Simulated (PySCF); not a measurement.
**C3H9NSi (SMILES C=CCN[SiH3]): density, localisation and related maps**

```tsv
atom	x (Å)	y (Å)	z (Å)
C	-2.6551	0.1010	0.2064
C	-1.5167	0.4273	-0.3753
C	-0.2969	-0.4422	-0.4076
N	0.8574	0.2871	0.0701
Si	2.4633	-0.0109	-0.4541
H	-2.7893	-0.8528	0.6911
H	-3.5052	0.7618	0.2117
H	-1.3923	1.3892	-0.8539
H	-0.0896	-0.7396	-1.4404
H	-0.4739	-1.3573	0.1766
H	0.7095	0.6394	1.0037
H	3.0052	-1.3355	-0.1054
H	3.2486	1.0357	0.1938
H	2.4344	0.0964	-1.9139
```

Geometry: GFN2-xTB.

These are results of PBE0/pcSseg-1, SCF density, gas phase, non-relativistic (PySCF), not measurements.

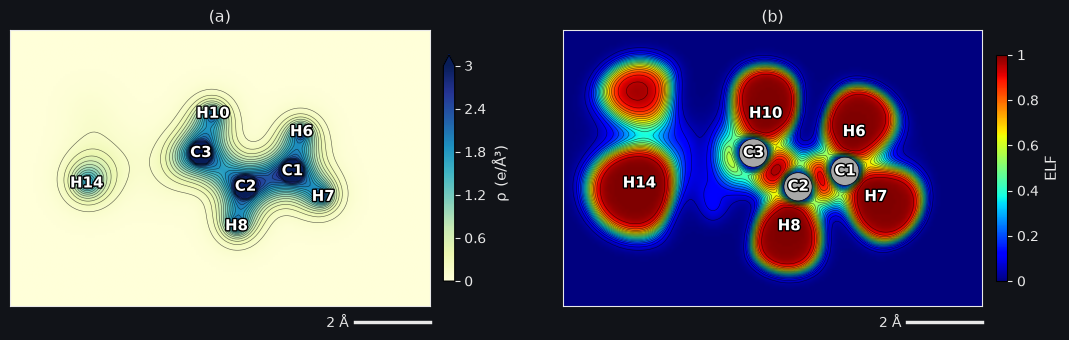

Figure 1. (a) electron density; (b) electron localisation function on the plane of atoms C2, C1 and H7. Grey discs cover the atomic cores in the ELF map.

Describe what can be read from this map.

Answer. The section cuts through C and H sites.
C–C (1.32 Å): ρ at the midpoint is about 2.3 e/Å³; the ELF peaks at about 0.90 between the atoms (a short, multiple covalent bond).
C–C (1.50 Å): the density is about 1.7 e/Å³ at the midpoint; the ELF peaks at about 0.95 between the atoms; a covalent bond.
C–H (1.08 Å): ρ is about 2 e/Å³ halfway; the ELF climbs to about 1 towards the hydrogen, as it does in any bond to H; an ordinary covalent bond to hydrogen.

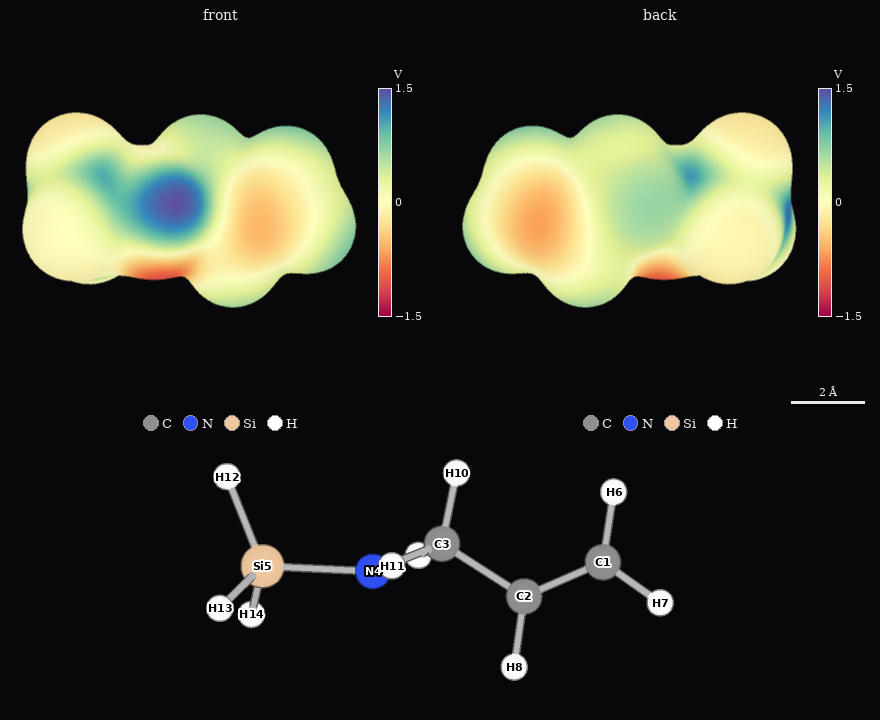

Figure 2. The electrostatic potential painted on the density surface at 0.002 e/bohr³, seen from the front and from behind; the colour scale runs from red (negative) to blue (positive). The bare structure is drawn below in the same view.

Describe the electrostatic potential map.

Answer. The most negative region (about −1.0 V) lies over N4, the most positive (about +1.4 V) over H11. N4 is a likely acceptor of a hydrogen bond.

Time and hardware: the PBE0/pcSseg-1 NMR shielding run behind this (14 atoms in its input) took 24 s (wall time) on one thread of Intel Xeon at 2.7 GHz, with a peak memory of 0.66 GiB. The host was shared with other jobs.
